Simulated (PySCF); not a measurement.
# C3H9Bi: NMR shieldings

Aim: compute the NMR shieldings of C3H9Bi (`[CH3][Bi]([CH3])[CH3]`).

Programs: PySCF 2.14.0, with routines of our own; each step states its level. All values are computed. Atoms count from 0.

## 1. The system as given

13 atoms, charge 0, multiplicity 1; geometry from: GFN2-xTB.

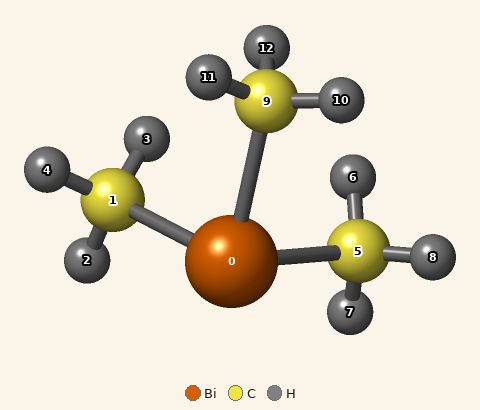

The starting geometry (bismuth orange, carbon yellow, hydrogen grey); sticks join atoms by distance alone.

## 2. NMR shieldings: PBE0/pcJ-1 Bi:dyall-v2z, spin-free

The job: settings as JSON, then the geometry in Å.

```
{"job": {"xc": "PBE0", "basis": {"default": "pcJ-1", "Bi": "dyall-v2z"}, "rel": "sf", "two": true, "kind": "hnmr"}, "charge": 0, "multiplicity": 1}
Bi     0.011590     0.007420     1.313090
C      1.882080    -0.001830     0.030580
H      2.528280     0.822020     0.303050
H      1.599180     0.098870    -1.006710
H      2.418080    -0.932760     0.161740
C     -0.939830     1.630190     0.046910
H     -0.800850     1.386140    -0.996130
H     -0.476770     2.586200     0.253500
H     -1.999210     1.694290     0.258920
C     -0.941070    -1.627290     0.062560
H     -2.014010    -1.617480     0.199320
H     -0.553850    -2.595630     0.351510
H     -0.713620    -1.450130    -0.978350
```

With the program's defaults for keys left out, this is: PBE0/pcJ-1 Bi:dyall-v2z GIAO NMR shielding, X2C without spin-orbit coupling but with the spin-dependent field terms, Gaussian nuclei, gas phase.

The run is started by

```
$ OMP_NUM_THREADS=1 python heavy_run.py task.json out
```

The driver reads the jobs from task.json and runs them one after another.

The log of the run:

```text
spin-free SCF
coarse grid: 46544 points
cycle   1  E = -21654.7882142292  dE = -1.174e+00  |g| = 2.034e+00  |ddm| = 2.872e+00
cycle   2  E = -21654.7140376907  dE =  7.418e-02  |g| = 7.763e-01  |ddm| = 1.101e+00
cycle   3  E = -21654.7034063549  dE =  1.063e-02  |g| = 8.630e-01  |ddm| = 1.359e+00
cycle   4  E = -21654.8582274300  dE = -1.548e-01  |g| = 5.209e-02  |ddm| = 7.053e-01
cycle   5  E = -21654.8587304551  dE = -5.030e-04  |g| = 1.946e-02  |ddm| = 4.813e-02
cycle   6  E = -21654.8587465803  dE = -1.613e-05  |g| = 4.454e-03  |ddm| = 6.830e-03
cycle   7  E = -21654.8587477575  dE = -1.177e-06  |g| = 6.771e-04  |ddm| = 3.451e-03
final grid: 97168 points
cycle   8  E = -21654.8528559703  dE = -3.334e-04  |g| = 7.624e-02  |ddm| = 2.172e-03
cycle   9  E = -21654.8528558036  dE =  1.666e-07  |g| = 1.277e-03  |ddm| = 1.926e-03
cycle  10  E = -21654.8528554146  dE =  3.891e-07  |g| = 1.817e-03  |ddm| = 2.689e-03
cycle  11  E = -21654.8528561292  dE = -7.146e-07  |g| = 1.430e-04  |ddm| = 1.622e-03
cycle  12  E = -21654.8528561305  dE = -1.342e-09  |g| = 1.083e-05  |ddm| = 7.278e-05
converged SCF energy = -21654.8528561305
two-component SCF
cycle   1  E = -21654.8528561283  dE = -2.165e+04  |FDS-SDF| = 1.083e-05
cycle   2  E = -21654.8528561285  dE = -1.673e-10  |FDS-SDF| = 8.641e-06
converged, E = -21654.8528561285

Field gradients (au) and densities at the nuclei (bohr^-3)
atom        Vxx        Vyy        Vzz        centre      nuclear mean
  0 Bi     3.2989     3.3145    -6.6134    2950972.404    2679227.019
  1 C     -0.0317    -0.0454     0.0771        125.764        125.762
  2 H     -0.1604    -0.1646     0.3250          0.478          0.478
  3 H     -0.1614    -0.1669     0.3283          0.479          0.479
  4 H     -0.1602    -0.1643     0.3245          0.478          0.478
  5 C     -0.0313    -0.0449     0.0762        125.764        125.762
  6 H     -0.1610    -0.1666     0.3276          0.479          0.479
  7 H     -0.1602    -0.1644     0.3246          0.478          0.478
  8 H     -0.1601    -0.1643     0.3244          0.478          0.478
  9 C     -0.0315    -0.0449     0.0764        125.763        125.761
 10 H     -0.1606    -0.1648     0.3255          0.478          0.478
 11 H     -0.1601    -0.1644     0.3246          0.478          0.478
 12 H     -0.1610    -0.1667     0.3278          0.479          0.479
without picture change
  0 Bi                          -8.5163                   7917579.631

Core orbital energies (eV)
atom   shell        mean    spread
  0 Bi 1s       -90472.854   0.000
  0 Bi 2s       -16292.237   0.000
  0 Bi 3s        -3951.616   0.000
  0 Bi 4s         -916.624   0.000
  0 Bi 5s         -162.655   0.000
  0 Bi 6s          -17.110   0.000
  0 Bi 2p1/2    -14013.816   0.000
  0 Bi 2p3/2    -14013.811   0.009
  0 Bi 3p1/2     -3294.440   0.000
  0 Bi 3p3/2     -3294.429   0.023
  0 Bi 4p1/2      -699.010   0.000
  0 Bi 4p3/2      -698.986   0.048
  0 Bi 5p1/2      -100.616   0.000
  0 Bi 5p3/2      -100.560   0.112
  0 Bi 3d3/2     -2598.850   0.000
  0 Bi 3d5/2     -2598.832   0.006
  0 Bi 4d3/2      -439.973   0.000
  0 Bi 4d5/2      -439.931   0.013
  0 Bi 5d3/2       -28.791   0.000
  0 Bi 5d5/2       -28.631   0.080
  0 Bi 4f5/2      -157.773   0.032
  0 Bi 4f7/2      -157.737   0.025

Shielding tensors (ppm)
atom      isotropic    diamagn.    paramagn.     s11        s22        s33       span
  0 Bi    11561.56     8862.63     2698.93   11444.30   11616.73   11623.65     179.36
  1 C       181.22      251.26      -70.04     169.78     174.91     198.98      29.20
  2 H        31.33       30.55        0.78      25.10      27.47      41.41      16.32
  3 H        31.62       31.31        0.32      25.52      29.17      40.18      14.66
  4 H        31.35       30.62        0.73      25.15      27.65      41.24      16.09
  5 C       181.50      251.33      -69.82     170.92     174.80     198.78      27.86
  6 H        31.58       31.32        0.26      25.47      29.13      40.14      14.67
  7 H        31.32       30.58        0.74      25.13      27.54      41.30      16.16
  8 H        31.39       30.62        0.77      25.16      27.57      41.42      16.26
  9 C       182.04      251.32      -69.28     172.84     174.31     198.98      26.14
 10 H        31.41       30.67        0.74      25.16      27.73      41.35      16.19
 11 H        31.36       30.57        0.79      25.13      27.50      41.46      16.33
 12 H        31.56       31.31        0.25      25.40      29.15      40.13      14.74
```

Run time: 6.2 min. Hardware: 1 thread of Arm Neoverse V2, shared host; peak memory 2.2 GiB.

## 3. NMR shieldings: PBE0/pcJ-1 Bi:dyall-v2z, non-relativistic

Settings changed since step 2:

```diff
@@ -1,2 +1,2 @@
-{"job": {"xc": "PBE0", "basis": {"default": "pcJ-1", "Bi": "dyall-v2z"}, "rel": "sf", "two": true, "kind": "hnmr"}, "charge": 0, "multiplicity": 1}
+{"job": {"xc": "PBE0", "basis": {"default": "pcJ-1", "Bi": "dyall-v2z"}, "rel": "nr", "kind": "hnmr"}, "charge": 0, "multiplicity": 1}
 Bi     0.011590     0.007420     1.313090
```

Level: PBE0/pcJ-1 Bi:dyall-v2z GIAO NMR shielding, non-relativistic, Gaussian nuclei, gas phase.

The log of the run:

```text
non-relativistic SCF
coarse grid: 46544 points
cycle   1  E = -20215.1383642805  dE = -4.865e+03  |g| = 4.049e+01  |ddm| = 1.059e+01
cycle   2  E = -20215.5407938062  dE = -4.024e-01  |g| = 1.358e+01  |ddm| = 4.681e+00
cycle   3  E = -20216.8022950078  dE = -1.262e+00  |g| = 7.614e+00  |ddm| = 5.177e+00
cycle   4  E = -20218.2522285074  dE = -1.450e+00  |g| = 8.015e-01  |ddm| = 2.861e+00
cycle   5  E = -20218.2957619396  dE = -4.353e-02  |g| = 3.062e-01  |ddm| = 8.725e-01
cycle   6  E = -20218.3168263184  dE = -2.106e-02  |g| = 6.072e-02  |ddm| = 3.227e-01
cycle   7  E = -20218.3174562236  dE = -6.299e-04  |g| = 9.688e-03  |ddm| = 5.047e-02
cycle   8  E = -20218.3174705593  dE = -1.434e-05  |g| = 1.389e-03  |ddm| = 1.390e-02
cycle   9  E = -20218.3174710141  dE = -4.547e-07  |g| = 1.987e-04  |ddm| = 1.726e-03
final grid: 97168 points
cycle  10  E = -20218.3170027907  dE = -4.489e-07  |g| = 2.756e-03  |ddm| = 1.644e-03
cycle  11  E = -20218.3170027910  dE = -2.838e-10  |g| = 3.009e-04  |ddm| = 2.730e-04
cycle  12  E = -20218.3170027888  dE =  2.194e-09  |g| = 3.037e-04  |ddm| = 2.705e-04
cycle  13  E = -20218.3170027952  dE = -6.363e-09  |g| = 3.577e-05  |ddm| = 1.753e-04
converged SCF energy = -20218.3170027952
check of the scalar solution
cycle   1  E = -20218.3170027951  dE = -2.022e+04  |FDS-SDF| = 3.577e-05
cycle   2  E = -20218.3170027952  dE = -5.093e-11  |FDS-SDF| = 4.458e-05
converged, E = -20218.3170027952

Field gradients (au) and densities at the nuclei (bohr^-3)
atom        Vxx        Vyy        Vzz        centre      nuclear mean
  0 Bi     3.0268     3.0385    -6.0653     404420.115     401723.075
  1 C     -0.0188    -0.0350     0.0538        125.180        125.178
  2 H     -0.1604    -0.1642     0.3246          0.477          0.477
  3 H     -0.1617    -0.1664     0.3282          0.478          0.478
  4 H     -0.1603    -0.1639     0.3242          0.477          0.477
  5 C     -0.0185    -0.0342     0.0526        125.180        125.177
  6 H     -0.1614    -0.1661     0.3275          0.478          0.478
  7 H     -0.1602    -0.1640     0.3242          0.477          0.477
  8 H     -0.1601    -0.1639     0.3240          0.477          0.477
  9 C     -0.0186    -0.0340     0.0526        125.179        125.177
 10 H     -0.1608    -0.1644     0.3252          0.477          0.477
 11 H     -0.1601    -0.1641     0.3241          0.477          0.477
 12 H     -0.1614    -0.1663     0.3277          0.478          0.478

Core orbital energies (eV)
atom   shell        mean    spread
  0 Bi 1s       -81166.772   0.000
  0 Bi 2s       -13756.945   0.000
  0 Bi 3s        -3315.129   0.000
  0 Bi 4s         -754.134   0.000
  0 Bi 5s         -131.043   0.000
  0 Bi 6s          -15.556   0.000
  0 Bi 2p       -13250.900   0.012
  0 Bi 3p        -3073.278   0.032
  0 Bi 4p         -646.919   0.067
  0 Bi 5p          -93.881   0.159
  0 Bi 3d        -2622.984   0.029
  0 Bi 4d         -449.004   0.068
  0 Bi 5d          -32.766   0.235
  0 Bi 4f         -178.985   0.074

Shielding tensors (ppm)
atom      isotropic    diamagn.    paramagn.     s11        s22        s33       span
  0 Bi     5809.09    10225.02    -4415.92    5801.73    5810.42    5815.14      13.42
  1 C       188.26      253.05      -64.79     182.26     184.00     198.52      16.26
  2 H        31.54       30.70        0.84      24.86      27.62      42.15      17.28
  3 H        31.90       31.43        0.47      25.47      29.36      40.87      15.39
  4 H        31.61       30.77        0.84      25.03      27.77      42.04      17.01
  5 C       188.55      253.12      -64.57     182.40     184.93     198.31      15.91
  6 H        31.86       31.44        0.42      25.42      29.31      40.83      15.41
  7 H        31.56       30.73        0.83      24.96      27.66      42.07      17.11
  8 H        31.62       30.77        0.86      24.99      27.70      42.18      17.19
  9 C       189.08      253.11      -64.02     183.43     185.36     198.46      15.03
 10 H        31.68       30.83        0.85      25.04      27.85      42.14      17.10
 11 H        31.57       30.72        0.86      24.89      27.64      42.19      17.30
 12 H        31.84       31.43        0.41      25.35      29.34      40.83      15.48
```

Run time: 2.4 min. Hardware: 1 thread of Arm Neoverse V2, shared host; peak memory 1.7 GiB.

## 4. NMR shieldings: GIAO PBE0/pcJ-1 Bi:def2-TZVP, core potentials from Rb on, else non-relativistic

Settings changed since step 3:

```diff
@@ -1,2 +1,2 @@
-{"job": {"xc": "PBE0", "basis": {"default": "pcJ-1", "Bi": "dyall-v2z"}, "rel": "nr", "kind": "hnmr"}, "charge": 0, "multiplicity": 1}
+{"job": {"xc": "PBE0", "basis": {"default": "pcJ-1", "Bi": "def2-TZVP"}, "rel": "ecp", "pop": false, "kind": "hnmr"}, "charge": 0, "multiplicity": 1}
 Bi     0.011590     0.007420     1.313090
```

Method: GIAO PBE0/pcJ-1 Bi:def2-TZVP NMR shielding, scalar-relativistic core potentials on the heavy atoms, no spin-orbit coupling, gas phase.

The log of the run:

```text
coarse grid: 46544 points
cycle   1  E = -332.6208757027  dE = -3.321e+01  |g| = 2.635e+00  |ddm| = 1.194e+01
cycle   2  E = -330.9838030606  dE =  1.637e+00  |g| = 3.648e+00  |ddm| = 1.191e+01
cycle   3  E = -334.1828402478  dE = -3.199e+00  |g| = 3.835e-01  |ddm| = 1.003e+01
cycle   4  E = -334.1809302566  dE =  1.910e-03  |g| = 4.177e-01  |ddm| = 7.361e-01
cycle   5  E = -334.2142434982  dE = -3.331e-02  |g| = 4.871e-02  |ddm| = 3.592e-01
cycle   6  E = -334.2148604665  dE = -6.170e-04  |g| = 1.286e-02  |ddm| = 6.188e-02
cycle   7  E = -334.2149050381  dE = -4.457e-05  |g| = 2.998e-03  |ddm| = 2.154e-02
cycle   8  E = -334.2149080020  dE = -2.964e-06  |g| = 5.121e-04  |ddm| = 4.329e-03
final grid: 97168 points
cycle   9  E = -334.2149751267  dE = -8.918e-08  |g| = 5.949e-04  |ddm| = 1.661e-03
cycle  10  E = -334.2149750388  dE =  8.791e-08  |g| = 8.512e-04  |ddm| = 1.177e-03
cycle  11  E = -334.2149752040  dE = -1.652e-07  |g| = 9.948e-05  |ddm| = 7.154e-04
cycle  12  E = -334.2149752057  dE = -1.679e-09  |g| = 8.966e-06  |ddm| = 7.415e-05
cycle  13  E = -334.2149752057  dE = -1.239e-11  |g| = 4.827e-06  |ddm| = 1.614e-05
converged SCF energy = -334.2149752057

GIAO shielding tensors (ppm)
atom      isotropic    diamagn.    paramagn.     s11        s22        s33       span
  0 Bi         nan         nan         nan        nan        nan        nan        nan
  1 C      179.951     249.712     -69.761    169.349    175.039    195.465     26.116
  2 H       31.270      30.148       1.122     25.586     27.834     40.391     14.805
  3 H       31.536      31.236       0.300     25.984     29.581     39.042     13.059
  4 H       31.286      30.247       1.040     25.633     28.023     40.203     14.570
  5 C      180.233     249.758     -69.524    170.558    174.874    195.267     24.709
  6 H       31.491      31.242       0.248     25.931     29.540     39.001     13.071
  7 H       31.264      30.190       1.073     25.624     27.901     40.266     14.642
  8 H       31.325      30.226       1.099     25.646     27.938     40.390     14.744
  9 C      180.783     249.749     -68.966    172.452    174.438    195.458     23.006
 10 H       31.348      30.293       1.055     25.638     28.101     40.307     14.669
 11 H       31.305      30.162       1.143     25.620     27.851     40.445     14.825
 12 H       31.470      31.234       0.236     25.847     29.568     38.994     13.147
```

Run time: 21 s. Hardware: 1 thread of Arm Neoverse V2, shared host; peak memory 1.4 GiB.

An atom whose core is replaced by a potential has no meaningful shielding, so its row holds no numbers.

## 5. Shieldings side by side

```tsv
run	Bi0	C1	C5	C9	H12	H6	H3	time
step 2, PBE0/pcJ-1 Bi:dyall-v2z, spin-free with spin-dependent field terms	11561.6	181.2	181.5	182.0	31.6	31.6	31.6	6.2 min
step 3, PBE0/pcJ-1 Bi:dyall-v2z, non-relativistic	5809.1	188.3	188.5	189.1	31.8	31.9	31.9	2.4 min
step 4, GIAO PBE0/pcJ-1 Bi:def2-TZVP, core potentials from Rb on, else non-relativistic	–	180.0	180.2	180.8	31.5	31.5	31.5	21 s
```

## 6. Results

| quantity | value |
| --- | --- |
| shieldings (step 2, PBE0/pcJ-1 Bi:dyall-v2z, spin-free with spin-dependent field terms) | Bi0 11561.6, C1 181.2, C5 181.5, C9 182.0 ppm |
| shieldings (step 3, PBE0/pcJ-1 Bi:dyall-v2z, non-relativistic) | Bi0 5809.1, C1 188.3, C5 188.5, C9 189.1 ppm |
| shieldings (step 4, GIAO PBE0/pcJ-1 Bi:def2-TZVP, core potentials from Rb on, else non-relativistic) | C1 180.0, C5 180.2, C9 180.8 ppm |

In step 2, Bi0 has the widest tensor, 179 ppm. The steps not marked spin–orbit leave spin-orbit coupling out. Bi0 moves most between the runs, by 5752 ppm; the labels say what changes from run to run. No run holds spin-orbit coupling, which is large for shieldings at and beside heavy atoms. The geometry comes from tight binding, which is rough for metal atoms, and these values hang on it.
